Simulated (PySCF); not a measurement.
## C$_{2}$H$_{9}$NSi: geometry relaxation

System: C$_{2}$H$_{9}$NSi, SMILES CN(C)[SiH3].
Method: PBE0-D3(BJ)/def2-SVPD geometry optimisation, gas phase (PySCF 2.14.0).

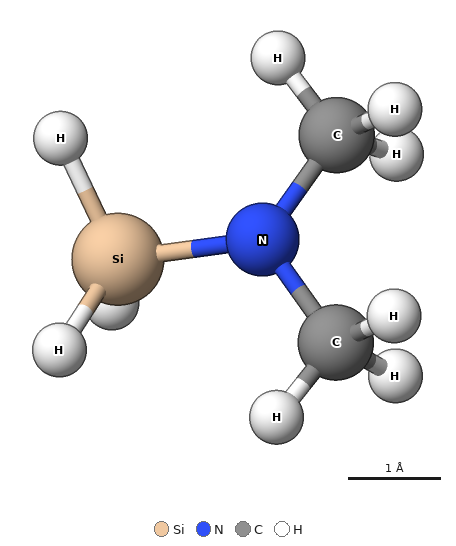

*The structure as given in the input (ball-and-stick view, seen at a tilt).*

Input file
```
{"job": {"xc": "PBE0", "basis": "def2-SVPD", "d3": "d3bj", "grid": 2, "kind": "geom"}, "charge": 0, "multiplicity": 1}
Si     1.082488     1.017128    -0.719467
N      0.113047    -0.098274     0.159141
C     -0.848098     0.348102     1.134677
C     -0.223537    -1.390032    -0.381991
H      0.407146     1.734795    -1.816989
H      2.169962     0.216868    -1.280586
H      1.535910     1.991051     0.272050
H     -0.932272    -0.390305     1.938082
H     -0.527311     1.294473     1.562337
H     -1.844480     0.485714     0.695040
H      0.555096    -1.716796    -1.066289
H     -0.310007    -2.121008     0.428000
H     -1.177944    -1.371716    -0.924004
```

The first line tells a small driver script what to run in PySCF; the rest is the geometry in Å.

Machine: 1 CPU thread, shared host.

Command:
```bash
OMP_NUM_THREADS=1 python <driver script> task.json out
```

What the program printed
```
step   0  E = -425.40486472  max force = 0.010186
step   1  E = -425.40717927  max force = 0.002248
step   2  E = -425.40722702  max force = 0.000706
step   3  E = -425.40723071  max force = 0.000254
optimisation converged
```

Trajectory as extended XYZ (Å, eV, eV/Å), 4 frames, from step=0 to step=3
```
13
Properties=species:S:1:pos:R:3:forces:R:3 step=0 energy=-11575.85599
Si    1.0825    1.0171   -0.7195   -0.1068  -0.2092   0.1852
N     0.1130   -0.0983    0.1591   -0.4410  -0.3898   0.2696
C    -0.8481    0.3481    1.1347    0.2699  -0.0492  -0.2975
C    -0.2235   -1.3900   -0.3820    0.1146   0.3794   0.0822
H     0.4072    1.7348   -1.8170   -0.2182   0.2774  -0.4032
H     2.1700    0.2169   -1.2806    0.5238  -0.1838  -0.3159
H     1.5359    1.9910    0.2721    0.2793   0.5049   0.2834
H    -0.9323   -0.3903    1.9381   -0.0619  -0.1418   0.2718
H    -0.5273    1.2945    1.5623    0.0325   0.3509   0.2536
H    -1.8445    0.4857    0.6950   -0.3402   0.0630  -0.0431
H     0.5551   -1.7168   -1.0663    0.2436  -0.2456  -0.2658
H    -0.3100   -2.1210    0.4280   -0.0134  -0.2662   0.1625
H    -1.1779   -1.3717   -0.9240   -0.2820  -0.0902  -0.1827
13
Properties=species:S:1:pos:R:3:forces:R:3 step=1 energy=-11575.91897
Si    1.0927    1.0116   -0.6866    0.0012   0.0964  -0.1156
N     0.0688   -0.1016    0.1662    0.0716   0.0100   0.0260
C    -0.8790    0.3636    1.1462   -0.0743  -0.0053   0.0458
C    -0.2478   -1.3940   -0.3856   -0.0477  -0.0685  -0.0147
H     0.4115    1.7510   -1.8099    0.0307  -0.0227   0.0377
H     2.2303    0.2499   -1.2865   -0.0365  -0.0208   0.0299
H     1.5899    2.0390    0.2784   -0.0294  -0.0411   0.0133
H    -0.9704   -0.3658    1.9716    0.0075   0.0309  -0.0178
H    -0.5558    1.3201    1.5819    0.0042  -0.0238  -0.0169
H    -1.8946    0.5104    0.7251    0.0364   0.0025   0.0089
H     0.5390   -1.7293   -1.0768   -0.0117   0.0191   0.0209
H    -0.3296   -2.1478    0.4187    0.0123   0.0176  -0.0288
H    -1.2090   -1.4005   -0.9392    0.0358   0.0057   0.0115
13
Properties=species:S:1:pos:R:3:forces:R:3 step=2 energy=-11575.92027
Si    1.0890    1.0130   -0.6898    0.0081   0.0276  -0.0363
N     0.0688   -0.1016    0.1659    0.0183  -0.0082   0.0292
C    -0.8785    0.3652    1.1468   -0.0267  -0.0041   0.0050
C    -0.2468   -1.3950   -0.3864   -0.0191  -0.0127  -0.0085
H     0.4144    1.7540   -1.8119    0.0053  -0.0017   0.0038
H     2.2222    0.2421   -1.2820   -0.0042  -0.0100   0.0014
H     1.5814    2.0318    0.2843   -0.0069  -0.0030   0.0082
H    -0.9685   -0.3599    1.9748    0.0057   0.0024  -0.0035
H    -0.5522    1.3219    1.5777    0.0024   0.0011   0.0007
H    -1.8933    0.5128    0.7269    0.0048   0.0016   0.0003
H     0.5410   -1.7251   -1.0777    0.0028   0.0001   0.0001
H    -0.3250   -2.1505    0.4153    0.0046   0.0055  -0.0008
H    -1.2066   -1.4023   -0.9402    0.0049   0.0015   0.0002
13
Properties=species:S:1:pos:R:3:forces:R:3 step=3 energy=-11575.92037
Si    1.0891    1.0136   -0.6920   -0.0003   0.0042   0.0009
N     0.0692   -0.1003    0.1666    0.0028  -0.0084   0.0131
C    -0.8794    0.3649    1.1476    0.0004   0.0061  -0.0047
C    -0.2466   -1.3938   -0.3862   -0.0021  -0.0009  -0.0063
H     0.4169    1.7546   -1.8148   -0.0003   0.0009  -0.0022
H     2.2201    0.2376   -1.2817   -0.0009  -0.0013  -0.0014
H     1.5804    2.0308    0.2842   -0.0008   0.0024   0.0001
H    -0.9675   -0.3606    1.9752    0.0008  -0.0018   0.0003
H    -0.5538    1.3218    1.5789    0.0005   0.0013   0.0009
H    -1.8941    0.5116    0.7278    0.0000   0.0000  -0.0013
H     0.5415   -1.7232   -1.0775    0.0009  -0.0018  -0.0006
H    -0.3237   -2.1490    0.4155   -0.0002  -0.0011   0.0016
H    -1.2062   -1.4013   -0.9401   -0.0008   0.0003  -0.0005
```

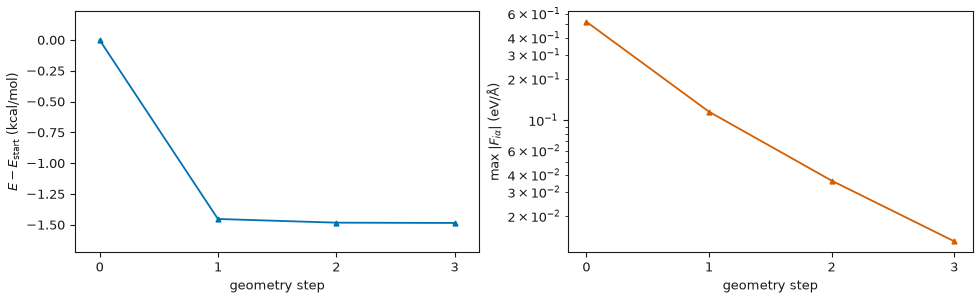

*Progress of the relaxation, step by step (steps are counted from 0).*

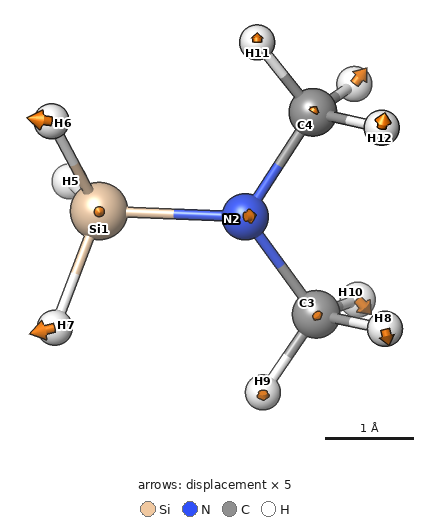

*The starting structure with the displacements as orange arrows, magnified 5 times (ball-and-stick view, seen at a tilt). The two geometries are laid on each other by the best rigid fit.*

The energy falls by 1.48 kcal/mol in 3 geometry steps. Largest force component: 0.52 eV/Å at the start, 0.013 eV/Å at the end. H7 moves most after the best rigid fit: 0.063 Å. By element the largest moves are H 0.063 Å, N 0.032 Å, C 0.019 Å, Si 0.018 Å. Among the contacts that change: Si1–H6 1.462 → 1.493 Å, Si1–H5 1.475 → 1.504 Å, Si1–N2 1.719 → 1.737 Å, C3–H10 1.098 → 1.108 Å. Among the angles that change: N2–Si1–H6 105.1° → 107.9°. (Atoms are counted from 1 in the order of the input.)

Key numbers

```json
{"quantity": "outcome", "value": "converged"}
{"quantity": "total energy", "value": "−425.407231 hartree"}
{"quantity": "dipole moment", "value": "0.88 D"}
{"quantity": "point group", "value": "Cs"}
{"quantity": "wall time", "value": "60 s"}
{"quantity": "peak memory", "value": "0.61 GiB"}
```

Hardware: one thread of Arm Neoverse N1. The machine was shared with other jobs.
